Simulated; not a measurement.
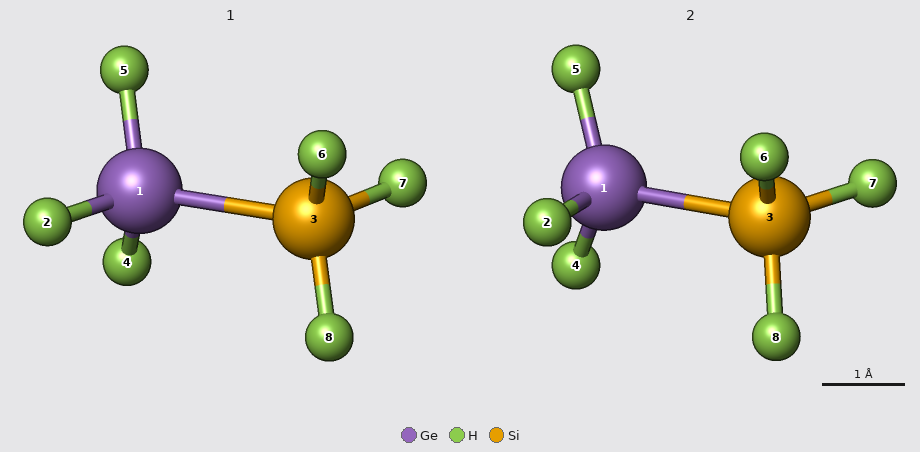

Two geometries of GeSiH6, drawn at one scale. One is the start of a relaxation, the other its converged end. The picture is a ball-and-stick view, seen at a tilt.

Level of theory: RKS PBE-D4/def2-SVP. Settings: no spin polarisation; force threshold 0.03 eV/Å; at most 50 steps.

Question: Which one is relaxed?

Answer: Structure 1 is the relaxed one. The run was meant to prepare an end point of a later path (reaction) calculation, from a guessed geometry; whether the relaxed structure still is that end point isn't judged here. The energy falls by 20.4 kJ/mol in 4 geometry steps. The largest force component goes from 0.74 to 0.023 eV/Å. The largest move after the best rigid fit is that of H2, 0.52 Å. Largest moves by element: H 0.52 Å, Ge 0.13 Å, Si 0.08 Å. Near-neighbour distances that change, for instance: Ge1–Si3 2.319 → 2.390 Å, Ge1–H2 1.520 → 1.552 Å, Ge1–H4 1.543 → 1.552 Å. Among the angles between lasting bonds that change: H2–Ge1–Si3 88.7° → 110.5°, Ge1–Si3–H7 119.0° → 110.4°, Si3–Ge1–H5 116.7° → 110.8°.

The PBE-D4/def2-SVP relaxation behind this (8 atoms in its input) took 6.2 s of wall time on 2 threads of Arm Neoverse V1, with a peak memory of 0.14 GiB. The command was `dft run input.yaml --threads 2 --pin off --max-ram 3072MiB --backend cpu --events-out ev --progress --plain --runs-dir out`. The host was shared with other jobs. The program was a development build.
